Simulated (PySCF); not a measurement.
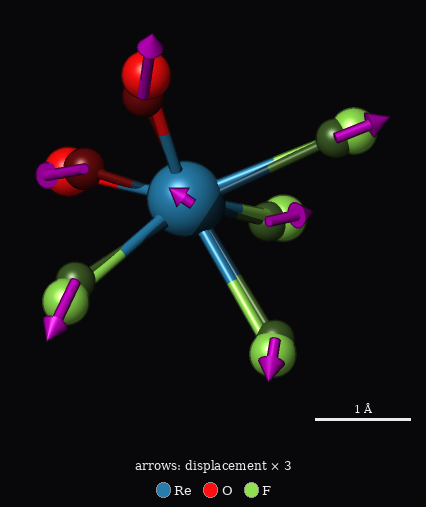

A relaxation of ReO2F4 (charge −1). The starting structure is drawn faded, the final one solid; purple arrows show the displacements, 3 times their true length. The two geometries are superimposed by the best rigid fit.

Style: ball-and-stick. Shown at a tilt.

These are results of RKS r2SCAN, Re def2-SVP with ECP60, O def2-SVP, F def2-SVP; non-relativistic Hamiltonian with scalar-relativistic core potentials; density fitting in PySCF, not measurements.

Input file:
```
mol = gto.M(atom='''
Re     0.01105     0.01914     0.03883
O      1.12292     0.01916     1.01563
O     -0.54488     0.98206     1.01563
F     -0.62858    -1.08874     1.16263
F      1.29034     0.01916    -1.08497
F     -0.62858     1.12704    -1.08497
F     -0.62858    -1.08874    -1.08497''',
    basis={'Re': 'def2-SVP', 'O': 'def2-SVP', 'F': 'def2-SVP'},
    ecp={'Re': 'def2-SVP'},
    charge=-1, spin=0)
mf = dft.RKS(mol, xc='R2SCAN')
mf.grids.atom_grid = (50, 194)  # f atoms: at least (60, 302), unpruned
mf = mf.density_fit()  # Re def2-universal-JKFIT, O def2-universal-JKFIT, F def2-universal-JKFIT
mf.conv_tol = 1e-08; mf.max_cycle = 55
mf.kernel(dm0)
# quasi-Newton relaxation in Cartesian coordinates to a largest gradient under 0.00045 Eh/bohr, steps kept in the point group
```

Command:
```bash
OMP_NUM_THREADS=2 python run.py
```

Q: What did the optimiser do to the structure, and how much energy did it gain?

A: The energy falls by 11.538 eV in 7 geometry steps. Largest force component: 25 eV/Å at the start, 0.017 eV/Å at the end. The largest moves after the best rigid fit, 0.34 Å, are those of O2 and O3. Largest moves by element: O 0.34 Å, F 0.27 Å, Re 0.10 Å. Near-neighbour distances that change, for instance: Re1–F5 1.703 → 1.950 Å, Re1–O2 1.480 → 1.716 Å, Re1–F4 1.703 → 1.919 Å. Bond angles that change, for instance: O2–Re1–O3 81.2° → 96.8°, F4–Re1–F7 82.6° → 74.2°, F5–Re1–F6 81.2° → 72.9°.

Limits of the set-up: the basis has no diffuse functions, which an anion needs.

The PySCF run behind this (7 atoms in its input) took 49 s of wall time on 2 threads of Arm Neoverse V1. The host was shared with other jobs, which can slow a run.
